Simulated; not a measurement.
# Dielectric response of YN (110) films, part 2 of 4

Wanted: ε of rocksalt YN (110) by finite fields on slabs, and the band edges against the vacuum where run.

Plane-wave DFT, LDA, built-in PAW (the session's first sound run).

So far: The structure; Relaxing the slab, 10 atoms, units 5.

### 2. Relaxing the slab, 10 atoms, units 5 (continued)

Running mean over 1.725 Å of the planar mean; the ramp of the sawtooth is left out. Table of electron's electrostatic potential energy less the Fermi level by z:

| z (Å) | electron's electrostatic potential energy less the Fermi level (eV) |
| --- | --- |
| 4 | 2.95 |
| 5 | 2.95 |
| 6 | 2.92 |
| 7 | 2.66 |
| 8 | -0.0513 |
| 9 | -6.91 |
| 10 | -9.33 |
| 11 | -7.67 |
| 12 | -7.57 |
| 13 | -7.52 |
| 14 | -7.76 |
| 15 | -9.31 |
| 16 | -6.46 |
| 17 | 0.544 |
| 18 | 2.72 |
| 19 | 2.92 |
| 20 | 2.95 |
| 21 | 2.95 |

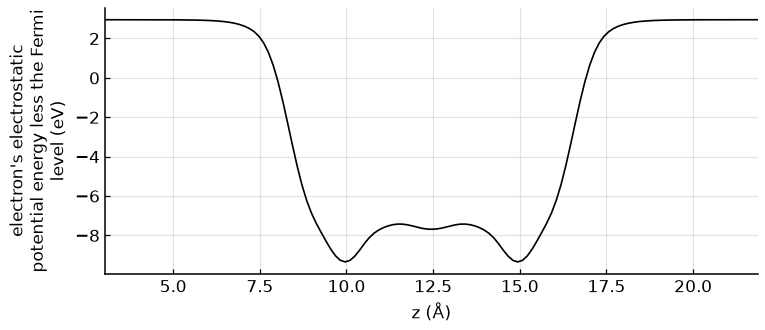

Electron's electrostatic potential energy less the Fermi level against z.

The relaxation took 6 steps and lowered the energy by 0.78 eV; the largest force on the free atoms ends at 8.1e-4 eV/Å.

The work function of the upper face is 2.95 eV.

### 3. Single point, 10 atoms, units 5, field 0.1 V/Å

s

A sawtooth potential applies the field, turning back in the middle of the vacuum. With the dipole correction the typed value is the field outside the slab. The induced dipole is small, so the SCF threshold is tight.

File input.yaml:

```yaml
crystal:
  lattice:
    - [3.45068109, 0.0, 0.0]
    - [0.0, 4.88, 0.0]
    - [0.0, 0.0, 24.9013621844]
  atoms:
    - { symbol: "Y", position: [0.5, 0.5, 0.3684132643] }
    - { symbol: "N", position: [0.5, 0.0, 0.3711759639] }
    - { symbol: "Y", position: [0.0, 0.0, 0.4295947453] }
    - { symbol: "N", position: [0.0, 0.5, 0.4282745263] }
    - { symbol: "Y", position: [0.5, 0.5, 0.5000000152] }
    - { symbol: "N", position: [0.5, 0.0, 0.4999999993] }
    - { symbol: "Y", position: [0.0, 0.0, 0.5704052545] }
    - { symbol: "N", position: [0.0, 0.5, 0.5717254772] }
    - { symbol: "Y", position: [0.5, 0.5, 0.6315867229] }
    - { symbol: "N", position: [0.5, 0.0, 0.6288240311] }
kpoints:
  mp_grid: { grid: [10, 8, 1] }
hamiltonian:
  xc: lda
scf:
  occupations: { method: fermi_dirac, width: 0.03 }
  convergence: { dr2_threshold: 1.0e-10 }
efield:
  axis: 3
  dipole_correction: true
  ramp_position: 0.97
  ramp_width: 0.06
  amplitude: 0.1
output:
  write_potential: true
  write_density: true
  volumetric_format: npy
```

Command:

```
dft run input.yaml --threads 4 --pin off --max-ram 12288MiB --backend cpu --events-out ev --progress --plain --runs-dir out
```

Numbers of over 12 decimals in the logs are rounded to 6 here.

Output:

```text
[...]
Crystal: 10 atoms, lattice volume = 419.322 Å³
Basis set: ecut = 420 eV, 8169 PW (Γ)
Bands: 50, of which v1, the nominal top of the filled ones, is band 40 counted from 1 (39 counted from 0)
Symmetry: 4 space group operations
k-points: 30 of 80
[...]
SCF iter   1: F=—  HF=-20628.171347 eV  |F-HF|=—  |Δ(HF+E_count)|=         —  Δρ=9.46e-2  dr2=6.52e1  ethr=3.10e-3  p=0.092 e·Å  D=3.96e-2 V/Å  ΔV_dip=-0.99 eV  dr2_dipole=1.57e-3  V_vac-E_F(+/−)=10.98/9.70 eV  ⟨swp⟩=8.7  Hψ=7482  notcnv=0  defer=4
[...]
SCF iter  19: F=-20610.667846 eV  HF=-20610.667846 eV  |F-HF|=6.91e-11  |Δ(HF+E_count)|=  4.73e-11  Δρ=6.24e-8  dr2=1.92e-11  ethr=1.00e-12  p=0.092 e·Å  D=3.98e-2 V/Å  ΔV_dip=-0.99 eV  dr2_dipole=5.59e-14  V_vac-E_F(+/−)=3.56/2.28 eV  ⟨swp⟩=27.4  Hψ=6350  notcnv=0
[...]
SCF 1 converged in 19 iterations: F = -20610.667846 eV  dr2 = 1.92e-11
[...]
SCF converged after 19 iterations
Free energy (F): -20610.667846 eV
[...]
Internal energy: -20610.663193 eV  (E = F + TS)
E sigma→0 (E₀):  -20610.665520 eV
Entropy (-TS):   -0.004653 eV (-0.465 meV/atom)
Fermi energy:    2.371122 eV
Dipole field:    D = 0.039821 V/Å  (p = 0.092278 e·Å, saw-weighted, corrected)
Work function:   not extracted (applied field tilts the vacuum); planar V_es + V_field profile in the machine report
[...]
--- Band table (eV; the first three rows and the last of 30) ---
  k-point 0: bands = [... 36 lower, 1.5652, 1.7237, 1.7685, 2.3725, 2.3903, 3.0869, 3.2998, 4.6936, ... 6 higher]
  k-point 1: bands = [... 36 lower, 1.3045, 1.5129, 1.7198, 2.3126, 2.3998, 3.0889, 3.2976, 4.6487, ... 6 higher]
  k-point 2: bands = [... 36 lower, 0.4995, 1.3972, 1.6494, 2.1567, 2.4509, 3.1276, 3.3334, 4.6266, ... 6 higher]
  k-point 29: bands = [... 36 lower, 0.6107, 0.7940, 1.2458, 1.2940, 3.8959, 3.9662, 5.5930, 5.6346, ... 6 higher]
```

Wall time 29 s (4 threads of Arm Neoverse V2, shared host); peak memory 1.1 GiB.

In the SCF lines HF is the Harris–Foulkes energy and dr2 the Hartree energy of the density residual, in eV; the loop may stop once dr2 is under the threshold and the program's other checks hold. Hψ counts applications of the Hamiltonian.

This step gave:

```
energy at zero smearing : -20610.6655 eV
dipole along the normal : 0.09228 e·Å
```

The dipole is 0.0923 e·Å.

### 4. Single point, 10 atoms, units 5, field -0.1 V/Å

input.yaml, as its differences from that of step 3:

```diff
@@ -28,3 +28,3 @@
   ramp_width: 0.06
-  amplitude: 0.1
+  amplitude: -0.1
 output:
```

Output:

```text
[...]
Crystal: 10 atoms, lattice volume = 419.322 Å³
Basis set: ecut = 420 eV, 8169 PW (Γ)
Bands: 50, of which v1, the nominal top of the filled ones, is band 40 counted from 1 (39 counted from 0)
Symmetry: 4 space group operations
k-points: 30 of 80
[...]
k-point 0: bands = [... 36 lower, 1.5651, 1.7237, 1.7685, 2.3725, 2.3903, 3.0869, 3.2998, 4.6936, ... 6 higher]
  k-point 1: bands = [... 36 lower, 1.3045, 1.5129, 1.7198, 2.3126, 2.3998, 3.0889, 3.2976, 4.6487, ... 6 higher]
  k-point 2: bands = [... 36 lower, 0.4995, 1.3972, 1.6494, 2.1567, 2.4509, 3.1276, 3.3334, 4.6266, ... 6 higher]
  k-point 29: bands = [... 36 lower, 0.6107, 0.7940, 1.2458, 1.2940, 3.8959, 3.9662, 5.5930, 5.6346, ... 6 higher]
[key lines of the parts left out:]
SCF converged after 19 iterations
Free energy (F): -20610.667846 eV
Fermi energy:    2.371121 eV
Dipole field:    D = -0.039821 V/Å  (p = -0.092278 e·Å, saw-weighted, corrected)
```

The job ended after 29 s (4 threads; peak memory 1.1 GiB).

The dipole is -0.0923 e·Å.

### 5. Response with the atoms held, 10 atoms, units 5

i

This step: plane-wave DFT, LDA, built-in PAW; response to a field along the normal, atoms held.

The two fields give this film's response with the atoms held: the electronic part.

This step gave:

```yaml
equivalent_conductor_thickness_p_eps_0ae: 9.916 Å
distance_between_the_outer_atoms: 6.553 Å
thickness: 8.627 Å
```

Local field over the applied field, running mean. From the potentials at -0.1 and 0.1 V/Å; running mean over 1.725 Å, taken twice. Local field over applied field against z:

| z (Å) | local field over applied field |
| --- | --- |
| 5 | 0.972 |
| 6 | 0.887 |
| 7 | 0.652 |
| 8 | 0.301 |
| 9 | 0.0664 |
| 10 | 0.0223 |
| 11 | 0.0472 |
| 12 | 0.0544 |
| 13 | 0.0546 |
| 14 | 0.0449 |
| 15 | 0.0212 |
| 16 | 0.0801 |
| 17 | 0.335 |
| 18 | 0.683 |
| 19 | 0.901 |
| 20 | 0.976 |

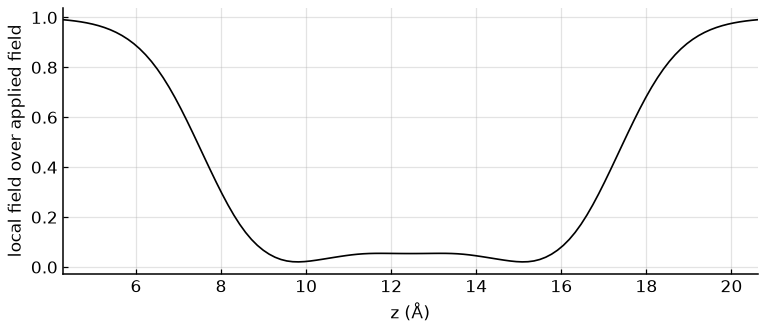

Local field over applied field against z.

The induced electron density oscillates, so the rows of the table below give means over windows of 2 Å about each position, cut where the curve ends. Its maxima inside the range that stand out by 2 % of the span (Å: e/Å³ per V/Å): 7.7: 0.00297, 9.3: 0.00112, 11.6: 2.6e-4, 12.6: 1.4e-4, 14.4: 5.3e-4, 16.0: 4.1e-4. Its minima: 8.9: -4.1e-4, 10.5: -5.3e-4, 12.3: -1.4e-4, 13.3: -2.6e-4, 15.6: -0.00112, 17.2: -0.00297.

Electrons, planar mean, per unit field. Induced electron density against z; means over each step:

| z (Å) | induced electron density (e/Å³ per V/Å) |
| --- | --- |
| 6 | 7.5e-4 |
| 8 | 0.00185 |
| 10 | -7.5e-5 |
| 12 | 6.5e-5 |
| 14 | 1.6e-4 |
| 16 | -8.4e-4 |
| 18 | -0.00178 |
| 20 | -2.0e-4 |

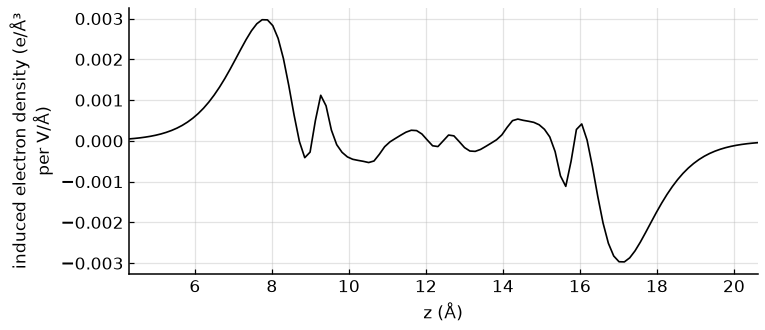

Induced electron density, plotted against z.

By hand: between -0.1 and 0.1 V/Å the dipole changes by 0.1846 e·Å, a slope of 0.9228 e·Å²/V. A perfect conductor of thickness t has p = ε₀AEt, so t = 180.95 × 0.9228 / 16.839 = 9.92 Å (e/ε₀ = 180.95 V·Å, A in Å²).

The induced dipole is that of a conductor 9.92 Å thick.

### 6. Relaxing in the field, 10 atoms, field 0.05 V/Å

y

This step: plane-wave DFT, LDA, built-in PAW.

Now the atoms may follow the field. A weak field makes forces of meV/Å to tens of meV/Å, so the force tolerance is set well below the usual one.

input.yaml, as its differences from that of step 4:

```diff
@@ -28,3 +28,6 @@
   ramp_width: 0.06
-  amplitude: -0.1
+  amplitude: 0.05
+relax:
+  f_tol: 0.0006
+  max_steps: 70
 output:
```

Output:

```text
[...]
Crystal: 10 atoms, lattice volume = 419.322 Å³
Basis set: ecut = 420 eV, 8169 PW (Γ)
Bands: 50, of which v1, the nominal top of the filled ones, is band 40 counted from 1 (39 counted from 0)
Symmetry: 4 space group operations
k-points: 30 of 80
[...]
SCF iter   1: F=—  HF=-20628.167941 eV  |F-HF|=—  |Δ(HF+E_count)|=         —  Δρ=9.47e-2  dr2=6.52e1  ethr=3.10e-3  p=0.046 e·Å  D=1.98e-2 V/Å  ΔV_dip=-0.49 eV  dr2_dipole=3.93e-4  V_vac-E_F(+/−)=10.68/10.04 eV  ⟨swp⟩=8.7  Hψ=7456  notcnv=0  defer=4
[...]
SCF iter  17: F=-20610.664387 eV  HF=-20610.664387 eV  |F-HF|=3.86e-10  |Δ(HF+E_count)|=   1.16e-9  Δρ=1.66e-7  dr2=9.18e-11  ethr=1.00e-12  p=0.046 e·Å  D=1.99e-2 V/Å  ΔV_dip=-0.50 eV  dr2_dipole=1.36e-13  V_vac-E_F(+/−)=3.26/2.62 eV  ⟨swp⟩=6.2  Hψ=8690  notcnv=0
SCF 1 converged in 17 iterations: F = -20610.664387 eV  dr2 = 9.18e-11
[...]
relax step   1: F+E_penalty+E_count = -20610.66438664 eV  Δ(F+E_penalty+E_count) = +0.000e0 eV  max|allowed force component| = 1.629e-2 eV/Å  Δτ_max = 0.0000 Å  (17 SCF iters, accepted)
[...]
SCF iter  11: F=-20610.664083 eV  HF=-20610.664083 eV  |F-HF|=5.82e-11  |Δ(HF+E_count)|=  1.24e-10  Δρ=5.17e-8  dr2=1.67e-11  ethr=1.00e-12  p=0.052 e·Å  D=2.22e-2 V/Å  ΔV_dip=-0.55 eV  dr2_dipole=8.72e-13  V_vac-E_F(+/−)=3.22/2.64 eV  ⟨swp⟩=7.2  Hψ=7921  notcnv=0
SCF 2 converged in 11 iterations: F = -20610.664083 eV  dr2 = 1.67e-11
relax step   2: F+E_penalty+E_count = -20610.66408271 eV  Δ(F+E_penalty+E_count) = +3.039e-4 eV  max|allowed force component| = 3.751e-2 eV/Å  Δτ_max = 0.0047 Å  (11 SCF iters, rejected (line search))
SCF iter   1: F=—  HF=-20610.664446 eV  |F-HF|=—  |Δ(HF+E_count)|=         —  Δρ=2.20e-4  dr2=3.99e-4  ethr=6.96e-6  p=0.052 e·Å  D=2.22e-2 V/Å  ΔV_dip=-0.55 eV  dr2_dipole=1.20e-4  V_vac-E_F(+/−)=3.23/2.64 eV  ⟨swp⟩=2.1  Hψ=2683  notcnv=0  defer=84
[...]
SCF iter  11: F=-20610.664440 eV  HF=-20610.664440 eV  |F-HF|=7.64e-11  |Δ(HF+E_count)|=  8.73e-11  Δρ=4.06e-8  dr2=8.75e-12  ethr=1.00e-12  p=0.048 e·Å  D=2.08e-2 V/Å  ΔV_dip=-0.52 eV  dr2_dipole=3.74e-15  V_vac-E_F(+/−)=3.24/2.63 eV  ⟨swp⟩=7.2  Hψ=7683  notcnv=0
SCF 3 converged in 11 iterations: F = -20610.664440 eV  dr2 = 8.75e-12
relax step   3: F+E_penalty+E_count = -20610.66443971 eV  Δ(F+E_penalty+E_count) = -5.307e-5 eV  max|allowed force component| = 2.761e-3 eV/Å  Δτ_max = 0.0015 Å  (11 SCF iters, accepted)
[...]
relax step   4: F+E_penalty+E_count = -20610.66444030 eV  Δ(F+E_penalty+E_count) = -5.857e-7 eV  max|allowed force component| = 1.054e-3 eV/Å  Δτ_max = 0.0002 Å  (7 SCF iters, accepted)
[...]
relax step   5: F+E_penalty+E_count = -20610.66444029 eV  Δ(F+E_penalty+E_count) = +6.170e-9 eV  max|allowed force component| = 8.326e-4 eV/Å  Δτ_max = 0.0002 Å  (8 SCF iters, rejected (line search))
SCF iter   1: F=—  HF=-20610.664358 eV  |F-HF|=—  |Δ(HF+E_count)|=         —  Δρ=8.33e-6  dr2=9.18e-7  ethr=1.20e-8  p=0.048 e·Å  D=2.08e-2 V/Å  ΔV_dip=-0.52 eV  dr2_dipole=7.41e-9  V_vac-E_F(+/−)=3.24/2.63 eV  ⟨swp⟩=2.0  Hψ=2353  notcnv=0  defer=84
[...]
SCF iter   7: F=-20610.664440 eV  HF=-20610.664440 eV  |F-HF|=1.13e-10  |Δ(HF+E_count)|=  7.64e-11  Δρ=6.95e-8  dr2=1.70e-11  ethr=1.00e-12  p=0.048 e·Å  D=2.08e-2 V/Å  ΔV_dip=-0.52 eV  dr2_dipole=1.86e-13  V_vac-E_F(+/−)=3.24/2.63 eV  ⟨swp⟩=6.0  Hψ=8019  notcnv=0
SCF 6 converged in 7 iterations: F = -20610.664440 eV  dr2 = 1.70e-11
relax step   6: F+E_penalty+E_count = -20610.66444037 eV  Δ(F+E_penalty+E_count) = -7.391e-8 eV  max|allowed force component| = 4.684e-4 eV/Å  Δτ_max = 0.0001 Å  (7 SCF iters, accepted)
NSCF: frozen V_eff on 30 k-points
[...]
SCF converged after 7 iterations
Free energy (F): -20610.664440 eV
[...]
Internal energy: -20610.659796 eV  (E = F + TS)
E sigma→0 (E₀):  -20610.662118 eV
Entropy (-TS):   -0.004645 eV (-0.464 meV/atom)
Fermi energy:    2.373921 eV
Dipole field:    D = 0.020825 V/Å  (p = 0.048259 e·Å, saw-weighted, corrected)
Work function:   not extracted (applied field tilts the vacuum); planar V_es + V_field profile in the machine report
[...]
--- Forces (eV/Å), atoms counted from 1 ---
  atom   1  Y     -0.00000000     0.00000000     0.00004817
  atom   2  N     -0.00000000     0.00000000     0.00001885
  atom   3  Y     -0.00000000     0.00000000     0.00005896
  atom   4  N      0.00000000    -0.00000000    -0.00022757
  atom   5  Y      0.00000000     0.00000000    -0.00046934
  atom   6  N      0.00000000    -0.00000000    -0.00000325
  atom   7  Y     -0.00000000    -0.00000000     0.00032651
  atom   8  N      0.00000000     0.00000000    -0.00022311
  atom   9  Y     -0.00000000    -0.00000000     0.00039183
  atom  10  N     -0.00000000    -0.00000000     0.00007002
  max |Σ_I F_I| component: 8.91e-6 eV/Å
--- Band table (eV; the first three rows and the last of 30) ---
  k-point 0: bands = [... 36 lower, 1.5679, 1.7271, 1.7706, 2.3757, 2.3929, 3.1082, 3.2831, 4.6960, ... 6 higher]
  k-point 1: bands = [... 36 lower, 1.3061, 1.5157, 1.7228, 2.3152, 2.4031, 3.1124, 3.2786, 4.6508, ... 6 higher]
  k-point 2: bands = [... 36 lower, 0.4917, 1.3999, 1.6521, 2.1592, 2.4537, 3.1545, 3.3111, 4.6287, ... 6 higher]
  k-point 29: bands = [... 36 lower, 0.6143, 0.7956, 1.2578, 1.2871, 3.9176, 3.9481, 5.5957, 5.6374, ... 6 higher]
--- Relaxed structure (6 steps of the walk, 4 accepted, 0 SCFs on fresh bases) ---
  F+E_penalty+E_count = -20610.66444037 eV   max|allowed force component| = 4.684e-4 eV/Å
  atoms:
    - { symbol: Y, position: [0.5, 0.500000, 0.368452] }
    - { symbol: N, position: [0.5, 0, 0.371119] }
    - { symbol: Y, position: [0, 0, 0.429604] }
    - { symbol: N, position: [0, 0.500000, 0.428295] }
    - { symbol: Y, position: [0.5, 0.500000, 0.500036] }
    - { symbol: N, position: [0.5, 0, 0.499934] }
    - { symbol: Y, position: [0, 0, 0.570418] }
    - { symbol: N, position: [0, 0.500000, 0.571748] }
    - { symbol: Y, position: [0.5, 0.500000, 0.631629] }
    - { symbol: N, position: [0.5, 0, 0.628766] }
```

It took 78 s on 4 threads; peak memory 0.92 GiB.

No atom moved by 0.005 Å in the relaxation.

Numbers from this step:

```yaml
energy_at_zero_smearing: -20610.6621 eV
dipole_along_the_normal: 0.04826 e·Å
```

The relaxation took 6 steps and lowered the energy by 5.4e-5 eV; the largest force on the free atoms ends at 4.7e-4 eV/Å.

The dipole is 0.0483 e·Å.

### 7. Relaxing in the field, 10 atoms, field -0.05 V/Å

 

The opposite sign, again from the field-free geometry; the difference of the two cancels what relaxes without a field.

input.yaml, as its differences from that of step 6:

```diff
@@ -28,3 +28,3 @@
   ramp_width: 0.06
-  amplitude: 0.05
+  amplitude: -0.05
 relax:
```

Output:

```text
[...]
Crystal: 10 atoms, lattice volume = 419.322 Å³
Basis set: ecut = 420 eV, 8169 PW (Γ)
Bands: 50, of which v1, the nominal top of the filled ones, is band 40 counted from 1 (39 counted from 0)
Symmetry: 4 space group operations
k-points: 30 of 80
[...]
- { symbol: N, position: [0.5, 0, 0.371234] }
    - { symbol: Y, position: [0, 0, 0.429582] }
    - { symbol: N, position: [0, 0.500000, 0.428252] }
    - { symbol: Y, position: [0.5, 0.500000, 0.499964] }
    - { symbol: N, position: [0.5, 0, 0.500066] }
    - { symbol: Y, position: [0, 0, 0.570396] }
    - { symbol: N, position: [0, 0.500000, 0.571705] }
    - { symbol: Y, position: [0.5, 0.500000, 0.631548] }
    - { symbol: N, position: [0.5, 0, 0.628881] }
[key lines of the parts left out:]
SCF converged after 7 iterations
Free energy (F): -20610.664440 eV
Fermi energy:    2.373921 eV
Dipole field:    D = -0.020825 V/Å  (p = -0.048259 e·Å, saw-weighted, corrected)
```

It took 77 s on 4 threads; peak memory 0.93 GiB; 5.1 min of CPU time.

Hardly anything moved in the relaxation; the energy changed by under 0.2 meV an atom.

The relaxation took 6 steps and lowered the energy by 5.4e-5 eV; the largest force on the free atoms ends at 4.7e-4 eV/Å.

The dipole is -0.0483 e·Å.

### 8. Response with the atoms relaxed, 10 atoms, units 5

a

This step: plane-wave DFT, LDA, built-in PAW; response to a field along the normal, atoms relaxed.

The two relaxed runs give the static response.

Numbers from this step:

```
equivalent conductor thickness p/(ε₀AE) : 10.37 Å
```

Local field over the applied field, running mean. From the potentials at -0.05 and 0.05 V/Å; running mean over 1.725 Å, taken twice. Local field over applied field against z:

| z (Å) | local field over applied field |
| --- | --- |
| 6 | 0.897 |
| 8 | 0.256 |
| 10 | -0.0242 |
| 12 | 0.00485 |
| 14 | 0.0112 |
| 16 | -0.0222 |
| 18 | 0.710 |
| 20 | 0.978 |

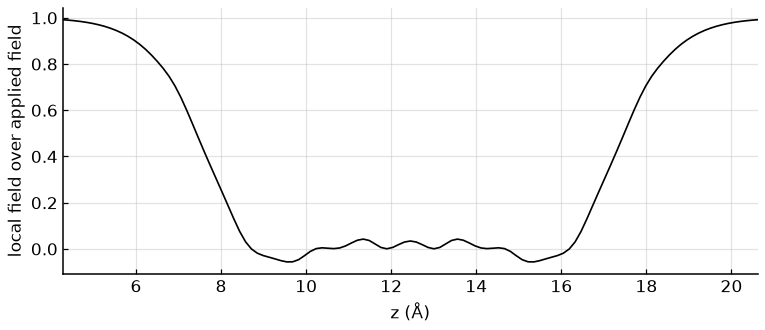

Local field over applied field against z.

The induced dipole is that of a conductor 10.37 Å thick.

[end of part 2 of 4]

[Logs are printed without paths, hosts, clocks, repeated set-up lines and the standing remarks that a program may print on its own settings, such as how far it seeks lower states.]

[Hosts, paths, dates, database ids (printed as entryN), source tags and the programs' standing remarks are cut or masked in the printed files.]

[Maps of the electrostatic potential energy from the program leave out the sawtooth potential of an applied field or a dipole correction, so their vacuum need not be flat; planar profiles and work functions include it.]
